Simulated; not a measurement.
# ZnCd5O6: further runs on a relaxed guess

Aim: for this structure of ZnCd5O6, see whether it has a gap, which orbitals make up the states near it and how charge is shared.

Method: DFT PBE, scalar-relativistic, plane waves, PAW.

1 further run of the same task is left out (set aside as unsound or not needed). Runs told in other sessions of the task aren't counted.

### 1 The structure to begin with

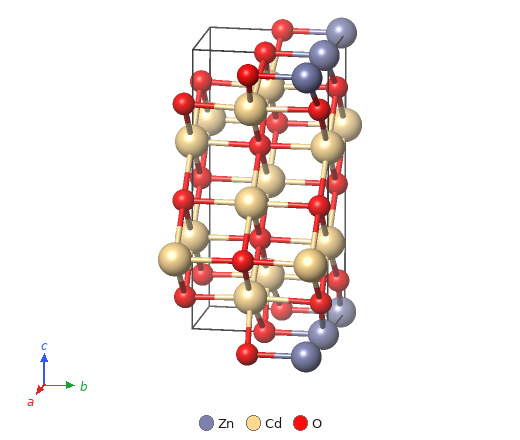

Start, viewed slightly off an axis; zinc blue, cadmium orange, oxygen red. 2×1×1 cells are drawn. Atoms on the faces are drawn again on the opposite ones.

Coordinates:

```cif
data_structure
_symmetry_space_group_name_H-M 'P 1'
_symmetry_Int_Tables_number 1
_cell_length_a 3.3038
_cell_length_b 4.7892
_cell_length_c 9.9488
_cell_angle_alpha 90.000
_cell_angle_beta 90.889
_cell_angle_gamma 90.000
_cell_volume 157.40
loop_
_atom_site_label
_atom_site_type_symbol
_atom_site_fract_x
_atom_site_fract_y
_atom_site_fract_z
_atom_site_occupancy
Zn1 Zn 0.00000 0.96942 0.00000 1
Cd1 Cd 0.98676 0.99830 0.32780 1
Cd2 Cd 0.50000 0.49899 0.50000 1
Cd3 Cd 0.01324 0.99830 0.67220 1
Cd4 Cd 0.50651 0.49370 0.83859 1
Cd5 Cd 0.49349 0.49370 0.16141 1
O1 O 0.98521 0.50016 0.33155 1
O2 O 0.50000 0.99961 0.50000 1
O3 O 0.01479 0.50016 0.66845 1
O4 O 0.55614 0.00596 0.85037 1
O5 O 0.00000 0.53545 0.00000 1
O6 O 0.44386 0.00596 0.14963 1
```

It is the end of an earlier relaxation with the same method, from a generated guess; it needn't be the stable form of this composition. At a tolerance of 0.05 Å it has space group P2 (No. 3); it has 13.12 Å³/atom, an uncorrected energy of -1.03 eV/atom over the elements.

### 2 Static run: bands, density of states and charges

input.yaml

```yaml
crystal:
  lattice:
    - [3.303808426, 0.0, -0.0003946488]
    - [0.0, 4.7892308193, 0.0]
    - [-0.1531587325, 0.0, 9.9475824711]
  atoms:
    - { symbol: Zn, position: [0.0, 0.9694245216, 0.0] }
    - { symbol: Cd, position: [0.986755248, 0.9983001268, 0.3277984486] }
    - { symbol: Cd, position: [0.5, 0.4989934516, 0.5] }
    - { symbol: Cd, position: [0.013244752, 0.9983001268, 0.6722015514] }
    - { symbol: Cd, position: [0.5065142124, 0.4937029341, 0.8385910985] }
    - { symbol: Cd, position: [0.4934857876, 0.4937029341, 0.1614089015] }
    - { symbol: O, position: [0.9852109285, 0.5001631021, 0.3315538792] }
    - { symbol: O, position: [0.5, 0.9996069399, 0.5] }
    - { symbol: O, position: [0.0147890715, 0.5001631021, 0.6684461208] }
    - { symbol: O, position: [0.5561444761, 0.0059646254, 0.8503723417] }
    - { symbol: O, position: [0.0, 0.535449693, 0.0] }
    - { symbol: O, position: [0.4438555239, 0.0059646254, 0.1496276583] }
basis:
  ecutwfc: 420
kpoints:
  mp_grid: { grid: [12, 8, 4] }
  band_path:
    path:
      - [0.0, 0.0, 0.0]
      - [0.0, 0.5, 0.0]
      - [0.0, 0.5, 0.5]
      - [0.0, 0.0, 0.5]
      - [0.0, 0.0, 0.0]
      - [-0.5, 0.0, 0.5]
      - [-0.5, 0.5, 0.5]
      - [0.0, 0.5, 0.0]
      - [-0.5, 0.5, 0.0]
      - [-0.5, 0.0, 0.0]
      - [0.0, 0.0, 0.0]
    npoints: 10
hamiltonian:
  xc: pbe
scf:
  occupations: { method: gaussian, width: 0.1 }
  n_extra_bands: 30
output:
  forces: true
  stress: true
  eigenvalues: true
  populations: true
  dos: { projected: true, de: 0.02, nscf_kmesh: { grid: [15, 10, 5] } }
  bader: false
  write_density: true
  write_potential: true
  elf: true
  volumetric_format: npy
```

Command:

```sh
dft run input.yaml --threads 4 --pin off --max-ram 8192MiB --backend cpu --events-out ev --progress --plain --runs-dir out
```

Output:

```text
Warning: RAYON_NUM_THREADS=4 ignored (pool sized by the plan → 4); use --threads N
scf.n_extra_bands = 30 over 74 filled bands (N_el = 148.0): the run solves 104 bands
Engine: dft, x86_64-unknown-linux-gnu
Pseudopotentials: kind: paw
Pseudopotential: Zn, paw, valence charge 12, recommended cutoff 420 eV (normal), Zn.paw
Pseudopotential: Cd, paw, valence charge 20, recommended cutoff 420 eV (normal), Cd.paw
Pseudopotential: O, paw, valence charge 6, recommended cutoff 420 eV (normal), O.paw
Functional definition: PBE
  parameter kappa = 0.804
  parameter beta = 0.06672455060314922
  exchange = pbe_x(kappa = kappa, mu = beta*pi^2/3)
  correlation = pbe_c(beta = beta)
Crystal: 12 atoms, lattice volume = 157.397 Å³
Basis set: ecut = 420 eV, 3107 PW (Γ), exchange–correlation on 48×72×144 points (8 copies of the dense FFT grid, shifted against one another)
Bands: 104, of which v1, the nominal top of the filled ones, is band 74 counted from 1 (73 counted from 0)
Symmetry: 2 space group operations
Space group: P2 (ITA 3), of the structure as read, at distance tolerance 5.4e-5 Å
k-points: 130 of 384 (time reversal used)
Non-local potential: Zn, projectors of the file, l = 0: 2, l = 1: 2, l = 2: 3, l = 3: 1
Non-local potential: Cd, projectors of the file, l = 0: 3, l = 1: 2, l = 2: 2, l = 3: 1
Non-local potential: O, projectors of the file, l = 0: 2, l = 1: 2, l = 2: 1
PAW form: soft (Blöchl's): semilocal exchange-correlation on the pseudo side does not see the compensation charge
PAW one-centre angular grid: Zn, 590 points (default); XC on 64 Gauss nodes
PAW one-centre angular grid: Cd, 590 points (default); XC on 64 Gauss nodes
PAW one-centre angular grid: O, 110 points (default); XC on 64 Gauss nodes
Initial density: superposition of atomic densities (neutral atoms: chi_scale 0, normalization atom), corrected by the library's trained network
Initial wavefunctions: pseudopotential atomic-orbital guess
Functional: x = pbe(κ = 0.804, μ = 0.2195149727645171), c = pbe(β = 0.06672455060314922)
SCF iter   1: F=—  HF=-47993.440916 eV  |F-HF|=—  |Δ(HF+E_count)|=         —  Δρ=1.23e-3  dr2=1.47e-3  ethr=1.77e-3  ⟨swp⟩=5.0  Hψ=46513  notcnv=0  defer=1538
preconditioner: auto → Resta (q_TF=auto, 2.700 Å⁻¹)  ε∞=4.4  [insulator: Δε(μ)=0.120 eV  Ē_g=16.638 eV  σ=0.100 eV  W_gap=0.60  n_scr=60 (ndim 8)  ℏωp=30.8 eV  f_vac=0.001  D(μ)=0.31/eV (n_scr^D=0)  ε∞_Penn≈4.4]
SCF iter   2: F=—  HF=-47993.443314 eV  |F-HF|=—  |Δ(HF+E_count)|=   2.40e-3  Δρ=5.41e-4  dr2=2.96e-4  ethr=9.94e-7  ⟨swp⟩=2.6  Hψ=25235  notcnv=0  defer=1861
SCF iter   3: F=—  HF=-47993.443515 eV  |F-HF|=—  |Δ(HF+E_count)|=   2.01e-4  Δρ=1.77e-4  dr2=4.61e-5  ethr=2.00e-7  ⟨swp⟩=2.0  Hψ=14353  notcnv=0  defer=1861
SCF iter   4: F=—  HF=-47993.443408 eV  |F-HF|=—  |Δ(HF+E_count)|=   1.07e-4  Δρ=6.75e-5  dr2=6.56e-6  ethr=3.12e-8  ⟨swp⟩=2.0  Hψ=14466  notcnv=0  defer=1861
SCF iter   5: F=—  HF=-47993.443406 eV  |F-HF|=—  |Δ(HF+E_count)|=   1.73e-6  Δρ=2.48e-5  dr2=1.08e-6  ethr=4.43e-9  ⟨swp⟩=2.0  Hψ=13914  notcnv=0  defer=1861
SCF iter   6: F=-47993.443406 eV  HF=-47993.443406 eV  |F-HF|=4.60e-9  |Δ(HF+E_count)|=   1.22e-8  Δρ=6.29e-6  dr2=7.94e-8  ethr=6.76e-11  ⟨swp⟩=14.4  Hψ=105810  notcnv=0
SCF 1 converged in 6 iterations: F = -47993.443406 eV  dr2 = 7.94e-8
NSCF: frozen V_eff on 101 k-points
NSCF: frozen V_eff on 228 k-points
SCF converged after 6 iterations
Free energy (F): -47993.443406 eV
Harris-Foulkes:  -47993.443406 eV  (|F-HF|=4.60e-9)
Internal energy: -47993.441824 eV  (E = F + TS)
E sigma→0 (E₀):  -47993.442615 eV
Entropy (-TS):   -0.001583 eV (-0.132 meV/atom)
Fermi energy:    11.545029 eV
--- Per-component energies (eV) ---
  E_band       = -1817.203772
  E_kinetic    = 3698.316757
  E_local      = -17608.924102  (includes V_loc(G=0)·N_el)
  E_nonlocal   = 1086.752490
  E_hartree    = 8030.329399
  E_xc         = -1458.859447
  E_vxc        = -1719.116634  (∫ρ·V_xc dr)
  E_paw        = -23205.984857  (= ΣΔE_a)
  E_vpaw       = -3334.915669  (= ΣTr[D̂ρ^β])
  E_aug_tail   = 0.013854  (compensation charges beyond the density's cutoff)
  E_ewald      = -18535.085918
  E_smearing   = -0.001583  (= −TS)
  E_closure    = -0.000000  (closes the sum)
  Σ components = -47993.443406   (vs F -47993.443406, Δ=0.00e0)
--- Forces (eV/Å), atoms counted from 1 ---
  atom   1  Zn     0.00000000     0.00423008     0.00000000
  atom   2  Cd    -0.00123659    -0.00011063     0.00376275
  atom   3  Cd     0.00000000     0.00013571    -0.00000000
  atom   4  Cd     0.00123659    -0.00011063    -0.00376275
  atom   5  Cd    -0.00233267    -0.00027339    -0.00498419
  atom   6  Cd     0.00233267    -0.00027339     0.00498419
  atom   7  O      0.00148396     0.00007072    -0.00609301
  atom   8  O      0.00000000    -0.00036222    -0.00000000
  atom   9  O     -0.00148396     0.00007072     0.00609301
  atom  10  O      0.00474747    -0.00256614     0.00374925
  atom  11  O      0.00000000     0.00174463     0.00000000
  atom  12  O     -0.00474747    -0.00256614    -0.00374925
  max |Σ_I F_I| component: 1.07e-5 eV/Å
--- Stress (GPa, compression-positive) ---
       -0.013093       0.000000       0.005381
        0.000000       0.015608       0.000000
        0.005380       0.000000      -0.002522
  P = ⅓ Tr σ = -0.0000 GPa (-0.000 kbar)
--- Band table (eV; the first three rows and the last of 130) ---
  k-point 0: bands = ["-89.2102", "-89.2101", "-89.0221", "-88.9130", "-88.9127", "-50.3241", "-50.3237", "-50.3026", "-50.3023", "-50.2815", "-50.2795", "-50.1261", "-50.1203", "-50.1060", "-50.0236", "-50.0218", "-50.0141", "-50.0109", "-49.9935", "-49.9917", "-5.8437", "-5.4702", "-5.3849", "-5.1951", "-5.0709", "-5.0321", "4.1466", "4.2039", "4.3564", "4.3678", "4.4479", "4.4941", "4.5205", "4.5325", "4.5510", "4.5982", "4.6950", "4.7181", "4.7428", "4.7547", "4.8158", "4.9050", "5.0347", "5.1016", "5.2097", "5.2182", "5.2352", "5.2384", "5.2617", "5.3542", "5.3893", "6.2561", "6.3487", "6.4827", "6.7263", "6.7343", "7.2100", "8.0478", "8.1643", "8.2312", "8.4439", "8.5957", "8.6154", "9.1867", "9.3481", "9.9062", "9.9466", "10.0702", "10.2043", "10.4081", "10.6700", "10.7158", "10.9064", "11.1418", "11.1835", "14.4800", "14.6256", "15.1285", "17.4804", "17.5073", "18.8069", "18.9658", "19.6071", "19.6358", "20.4055", "21.8820", "21.9283", "22.3473", "22.3774", "22.6959", "23.9537", "24.1070", "24.5703", "25.0677", "25.4553", "25.8513", "26.2158", "27.8309", "27.9521", "28.0389", "28.1788", "28.3731", "28.3837", "28.7727"]
  k-point 1: bands = ["-89.2102", "-89.2101", "-89.0221", "-88.9130", "-88.9127", "-50.3241", "-50.3237", "-50.3026", "-50.3023", "-50.2815", "-50.2795", "-50.1261", "-50.1203", "-50.1060", "-50.0235", "-50.0218", "-50.0141", "-50.0109", "-49.9935", "-49.9917", "-5.8140", "-5.5828", "-5.2859", "-5.1853", "-5.0848", "-5.0437", "4.1278", "4.2091", "4.2326", "4.3913", "4.4401", "4.4946", "4.5143", "4.5470", "4.6005", "4.6399", "4.6833", "4.7079", "4.7947", "4.8057", "4.8669", "4.9115", "5.0166", "5.1083", "5.1518", "5.1578", "5.2207", "5.2367", "5.2726", "5.3540", "5.4079", "6.2473", "6.3382", "6.4601", "6.7260", "6.7341", "7.3434", "7.9805", "8.0963", "8.1796", "8.4509", "8.5693", "9.0249", "9.1511", "9.4281", "9.5859", "9.7281", "10.0442", "10.1834", "10.2948", "10.4342", "10.7952", "11.0343", "11.3265", "11.6238", "13.5681", "15.2919", "15.5712", "16.6909", "17.5154", "18.7389", "19.5606", "19.7076", "19.9154", "20.4106", "20.9758", "21.3025", "22.1040", "23.0443", "23.5041", "24.1865", "24.2919", "24.7433", "24.8182", "25.3248", "25.5603", "26.5368", "26.9395", "27.2600", "27.6116", "27.9874", "28.5647", "28.7560", "28.9730"]
  k-point 2: bands = ["-89.2102", "-89.2101", "-89.0221", "-88.9130", "-88.9127", "-50.3241", "-50.3237", "-50.3026", "-50.3023", "-50.2815", "-50.2795", "-50.1261", "-50.1203", "-50.1060", "-50.0235", "-50.0218", "-50.0140", "-50.0109", "-49.9935", "-49.9917", "-5.7547", "-5.6830", "-5.2236", "-5.1719", "-5.0995", "-5.0633", "4.1267", "4.1458", "4.2340", "4.3502", "4.4313", "4.4977", "4.5401", "4.5690", "4.6092", "4.6136", "4.7044", "4.7382", "4.8059", "4.9189", "4.9323", "4.9909", "5.0040", "5.0191", "5.0327", "5.1200", "5.2075", "5.2492", "5.2789", "5.3505", "5.4250", "6.2382", "6.3279", "6.4408", "6.7256", "6.7341", "7.6090", "7.7294", "8.0438", "8.0780", "8.6835", "8.9279", "8.9332", "9.0275", "9.4009", "9.4444", "9.7413", "9.7996", "10.0809", "10.4133", "10.4969", "10.5132", "11.1556", "11.3969", "12.5002", "12.6460", "15.8292", "15.8846", "16.5694", "16.6297", "19.5337", "19.5949", "19.7120", "19.8222", "20.5517", "20.9551", "20.9768", "21.2463", "23.9344", "24.1844", "24.2503", "24.3160", "24.5054", "24.6073", "25.5798", "25.7473", "25.7940", "26.3561", "27.3359", "27.6580", "27.8221", "28.1357", "28.5424", "28.6616"]
  k-point 129: bands = ["-89.2098", "-89.2098", "-89.0217", "-88.9127", "-88.9124", "-50.3314", "-50.3312", "-50.3019", "-50.3017", "-50.2826", "-50.2804", "-50.1269", "-50.1255", "-50.1078", "-50.0245", "-50.0227", "-50.0155", "-50.0143", "-49.9989", "-49.9954", "-5.1566", "-5.1193", "-5.1115", "-5.0700", "-5.0648", "-4.9447", "3.9670", "4.0269", "4.1632", "4.1633", "4.1906", "4.2140", "4.2716", "4.3414", "4.3663", "4.3873", "4.4113", "4.6585", "4.6755", "4.6954", "4.6982", "4.8149", "5.0245", "5.0737", "5.1220", "5.1406", "5.1837", "5.2293", "5.2817", "5.4805", "5.6300", "6.1999", "6.2554", "6.5658", "6.6533", "6.7044", "7.6315", "7.7044", "7.7622", "7.7906", "8.3736", "8.3934", "8.4940", "8.4984", "9.3740", "9.6837", "10.3692", "10.5722", "10.5784", "10.6469", "10.9183", "10.9460", "11.0783", "11.1996", "16.2109", "16.6829", "16.7937", "17.0076", "17.0860", "17.4172", "17.8983", "18.1415", "18.3069", "18.3758", "20.1242", "20.2703", "20.3822", "20.5704", "21.4580", "21.7216", "21.9440", "22.0235", "22.4568", "22.5392", "23.0558", "23.2299", "23.2680", "24.1212", "28.9998", "29.2034", "29.4481", "29.5271", "29.8883", "30.0093"]
--- Löwdin populations: 12 sites ---
  site symbol       q [e]
     0     Zn     10.6410
     1     Cd     18.6611
     2     Cd     18.6485
     3     Cd     18.6611
     4     Cd     18.6412
     5     Cd     18.6412
     6      O      7.1668
     7      O      7.1682
     8      O      7.1668
     9      O      7.1717
    10      O      7.1904
    11      O      7.1717
  spilling = 0.007231 (of n_electrons = 148.000000)
```

It took 3.7 min on 4 threads of Intel Xeon Platinum 8259CL at 2.50GHz (Skylake/Cascade Lake), shared host; peak memory 2.7 GiB.

By site:

| atom | Löwdin electrons |
| --- | --- |
| Zn1 | 10.64 |
| Cd2 | 18.66 |
| Cd3 | 18.65 |
| Cd4 | 18.66 |
| Cd5 | 18.64 |
| Cd6 | 18.64 |
| O7 | 7.17 |
| O8 | 7.17 |
| O9 | 7.17 |
| O10 | 7.17 |
| O11 | 7.19 |
| O12 | 7.17 |

The Löwdin counts miss 1.07 of the 148 electrons, which the atomic orbitals do not span, so they are no charges.

From bands.tsv, the levels nearest the Fermi level at the path's corners, in eV from the Fermi level:

```tsv
point	band 71	band 72	band 73	band 74	band 75	band 76	band 77	band 78
Γ	-0.88	-0.83	-0.64	-0.40	-0.36	2.94	3.08	3.58
Z	-0.51	-0.47	-0.43	-0.28	3.06	3.21	3.89	4.05
D	-0.38	-0.27	-0.19	-0.05	3.40	3.42	3.46	3.59
B	-1.05	-1.03	-0.39	-0.15	0.95	1.10	4.28	4.34
Γ	-0.88	-0.83	-0.64	-0.40	-0.36	2.94	3.08	3.58
A	-1.15	-0.98	-0.89	-0.84	3.38	3.83	4.68	4.92
E	-0.63	-0.60	-0.47	-0.34	4.67	5.14	5.25	5.46
Z	-0.51	-0.47	-0.43	-0.28	3.06	3.21	3.89	4.05
C2	-0.39	-0.20	-0.19	-0.06	4.19	4.32	5.61	5.66
Y2	-1.95	-1.68	-0.39	-0.16	3.84	4.06	4.32	4.51
Γ	-0.88	-0.83	-0.64	-0.40	-0.36	2.94	3.08	3.58
```

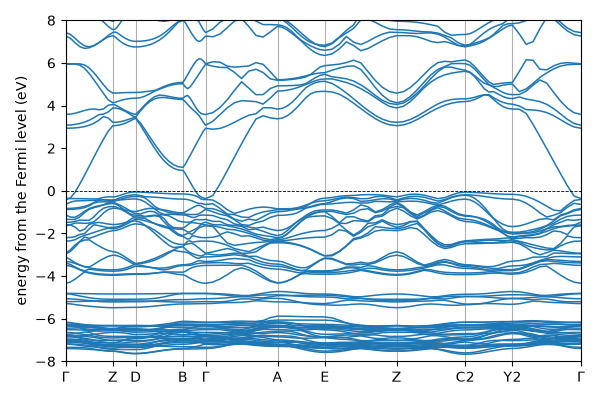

Bands along the path. Deeper bands lie below the window drawn.

States per cell in windows of 1 eV, from dos.tsv and pdos.tsv (zero at the Fermi level):

| from | to | total | Zn 3d | Cd 5s | Cd 4d | O 2p |
| --- | --- | --- | --- | --- | --- | --- |
| -7 | -6 | 32.25 | 0.26 | 0.09 | 30.32 | 1.35 |
| -6 | -5 | 5.65 | 4.22 | 0.09 | 0.59 | 0.67 |
| -5 | -4 | 4.67 | 3.98 | 0.03 | 0.24 | 0.37 |
| -4 | -3 | 11.18 | 0.85 | 1.76 | 1.34 | 6.38 |
| -3 | -2 | 6.09 | 0.15 | 0.26 | 0.35 | 4.95 |
| -2 | -1 | 10.77 | 0.22 | 0.15 | 0.69 | 9.32 |
| -1 | 0 | 7.82 | 0.20 | 0.04 | 0.71 | 6.70 |
| 0 | 1 | 0.14 | 0.00 | 0.06 | 0.00 | 0.05 |
| 1 | 2 | 0.38 | 0.00 | 0.15 | 0.00 | 0.15 |
| 2 | 3 | 0.84 | 0.00 | 0.36 | 0.01 | 0.32 |
| 3 | 4 | 1.98 | 0.00 | 0.99 | 0.01 | 0.58 |
| 4 | 5 | 4.04 | 0.00 | 1.96 | 0.01 | 0.84 |
| 5 | 6 | 4.03 | 0.00 | 1.83 | 0.01 | 0.79 |

A further 70 or so states lie below the table's range.

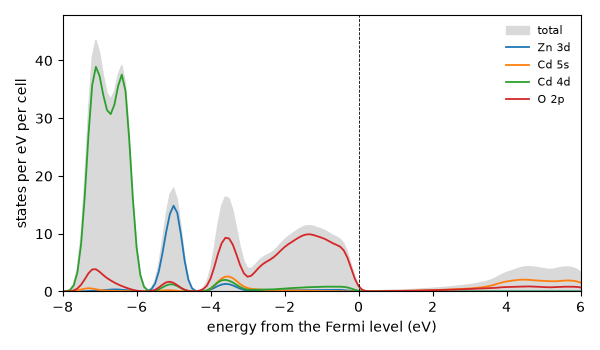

Total and projected density of states, smoothed over about 0.40 eV.

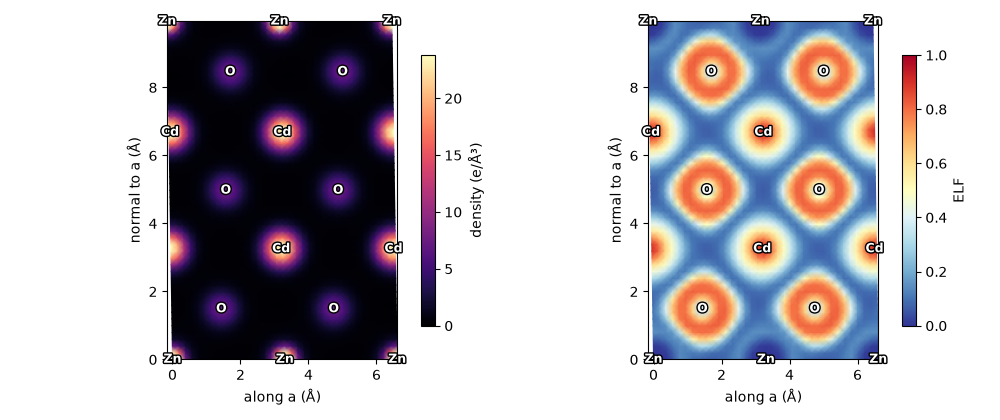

Density (left) and ELF (right) in a lattice plane of the grid's cell (edges 3.30 and 9.95 Å, at 0.998 of the third edge), which holds Zn and Cd and O. Only atoms in the plane are labelled; the density scale stops at 23.80 e/Å³. Both are smooth fields of the valence electrons: close to the nuclei they are not physical.

Maxima of ELF outside the ion cores: 0.83 in the shell around O, 0.6 Å from O.

(Part 1 of 2 ends here.)
